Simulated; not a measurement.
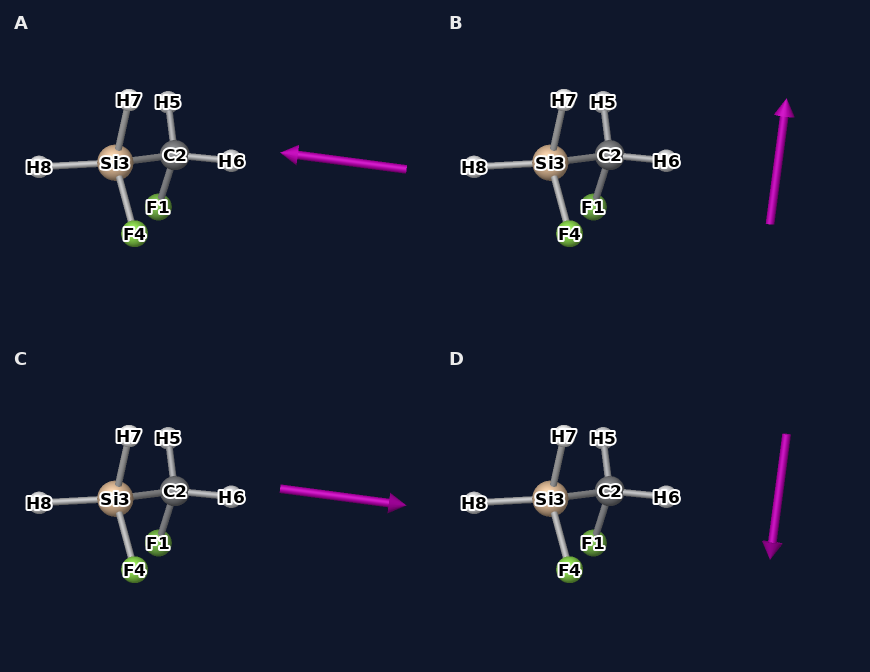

The same molecule four times, each with an arrow. The geometry was computed by an optimisation with PBE0-D4/def2-TZVP. No frequency run is at hand to confirm it as a minimum. Properties computed with RKS PBE0-D4/def2-TZVP.

> Which arrow points along the dipole moment, from the negative to the positive end?

B. The dipole moment is 2.20 D; it points from the side of F4 to the side of H7 (the outermost atoms at the two ends).

Timing: the PBE0-D4/def2-TZVP run behind this (8 atoms in its input) needed 31 s (wall time) on 2 threads of Arm Neoverse N1. The host was shared, so the time is rough. The program was a development build.
